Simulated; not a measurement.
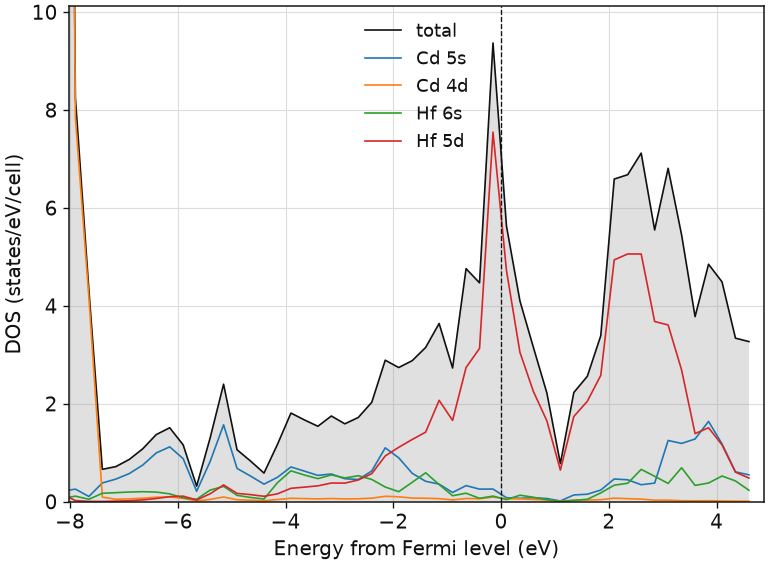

Density of states. Energies are counted from the Fermi level. The partial curves are projected on Löwdin-orthogonalised atomic shells.

Calculation on HfCd2, space group Fd-3m (No. 227), 6 atoms in the cell; a = 5.80 Å, b = 5.80 Å, c = 5.80 Å, α = 60.00°, β = 60.00°, γ = 60.00°.

DFT with PBE, PAW plane waves, no spin polarisation, 7×7×7 k mesh, 420 eV cutoff, Fermi-Dirac smearing of 0.1 eV.

Metal or insulator, and how many states lie at the Fermi level?

It is a metal. The density of states at the Fermi level isn't well fixed here: it changes fast, and within 0.3 eV it runs from 4.4 to 9.4 per eV and cell.

Where is the tallest peak in the window, and which states make it?

The tallest peak in the window is at −0.2 eV; by projected weight it is Hf 5d almost alone.

Where is the centre of the Hf 5d band?

Over the range shown, the centre of the Hf 5d weight lies 0.9 eV above the Fermi level, and about 35 % of the shell is filled.

What carries the states at the Fermi level?

By projected weight, the states within 0.3 eV of the Fermi level are Hf 5d almost alone.

The structure was built from a prototype or by substitution, so it need not be a known phase. The cell is at −6 GPa in this functional. Spin-orbit coupling is left out, which matters for Hf. The run has no spin polarisation, and a density of states this high at the Fermi level may favour a magnetic state.

Time and hardware: the run behind this (6 atoms in its input) took 41 s of wall time on one thread (processor not recorded). The program was a development build.
